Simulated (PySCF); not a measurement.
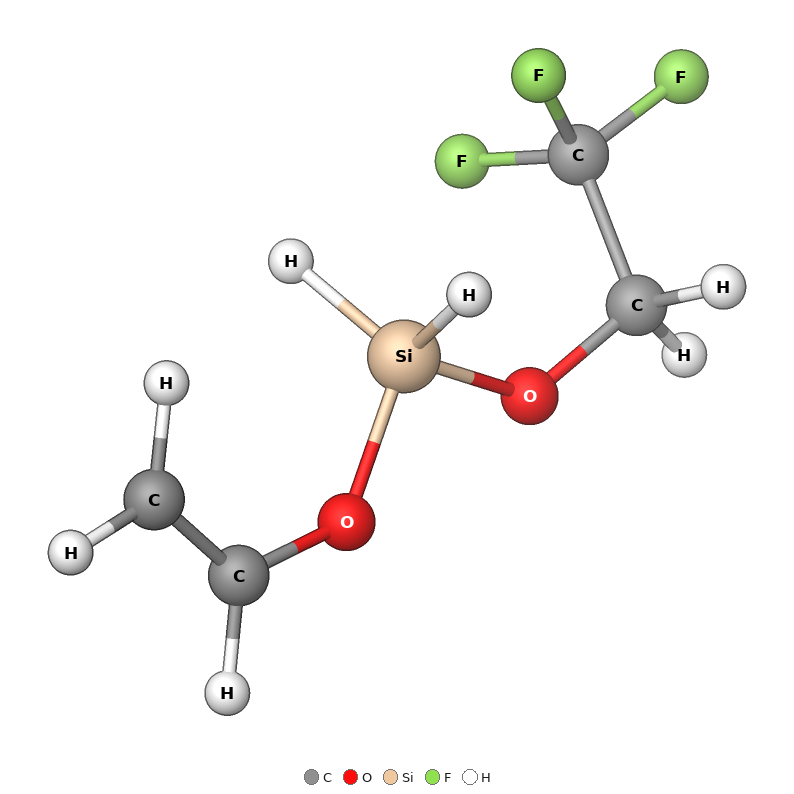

Computed geometry: GFN2-xTB optimisation. No frequency run is at hand to confirm it as a minimum. Properties computed with PBE0/pcSseg-1, gas phase (PySCF 2.14.0).

**What is the HOMO energy (Kohn–Sham orbital)?**

−7.18 eV.

**Estimate the dipole moment.**

1.16 D.

**Estimate the HOMO–LUMO gap.**

7.75 eV.

The geometry is semi-empirical. Around Si such bond lengths and angles can be off by a tenth of an ångström or more and by several degrees, and values that hang on the shape move with them.

Timing: the PBE0/pcSseg-1 NMR shielding run behind this (17 atoms in its input) took 40 s on one thread (processor not recorded).
